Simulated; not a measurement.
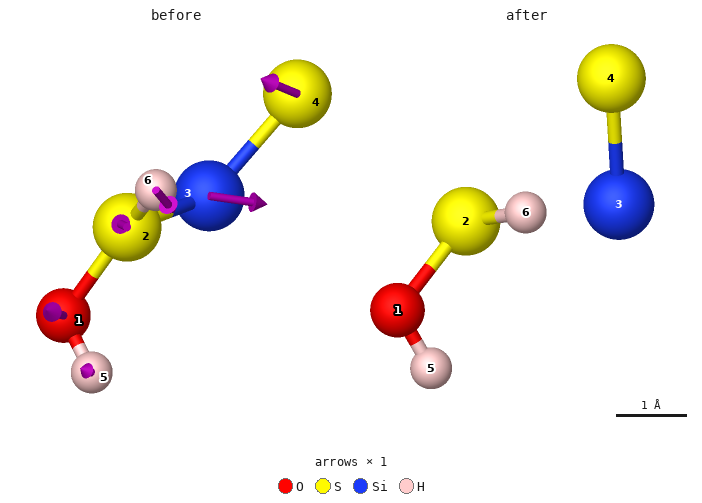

The structure of SiH₂S₂O before (left) and after (right) a relaxation, at one scale. The purple arrows give the displacements, at their true length.

Style: ball-and-stick. Shown from a free direction.

It is one of the separated reactants of a reaction.

The calculation used RKS PBE-D4/def2-SVP.

Input
```yaml
crystal:
  periodic: [false, false, false]
  atoms:
    - {symbol: O, position_ang: [0.047413, 1.539063, -1.001492]}
    - {symbol: S, position_ang: [0.690730, 0.006584, -1.100794]}
    - {symbol: Si, position_ang: [-0.273901, -0.939949, 0.516973]}
    - {symbol: S, position_ang: [-0.065382, -2.813480, 0.962023]}
    - {symbol: H, position_ang: [0.691773, 2.095327, -0.549220]}
    - {symbol: H, position_ang: [1.769052, -0.639234, -1.620161]}
basis:
  gaussian: {orbitals: def2-SVP}
hamiltonian: {xc: pbe, dispersion: d4}
relax: {f_tol: 0.03, max_steps: 250}
```

Run as
```bash
dft run in.yaml --threads 2 --pin off --events-out ev --progress --plain --max-ram 4352MiB
```

What changed between the two?

Answer. After 13 accepted moves (14 points after the start) the energy has fallen by 2.594 eV. Largest force component: 3 eV/Å at the start, 0.016 eV/Å at the end. The line search rejected the trial step at point 9 of the run. The largest move after the best rigid fit is that of Si3, 0.93 Å. Largest moves by element: Si 0.93 Å, S 0.81 Å, H 0.73 Å, O 0.72 Å. Near-neighbour distances that change, for instance: S2–Si3 2.108 → 2.710 Å, S2–S4 3.575 → 3.010 Å, Si3–S4 1.937 → 2.000 Å, O1–S2 1.665 → 1.710 Å. Bond angles that change, for instance: O1–S2–H6 140.0° → 99.5°. Groups turn about O1–S2 by about 20°. Cost: 19 s on 2 threads of Arm Neoverse V1, with other jobs on the host.
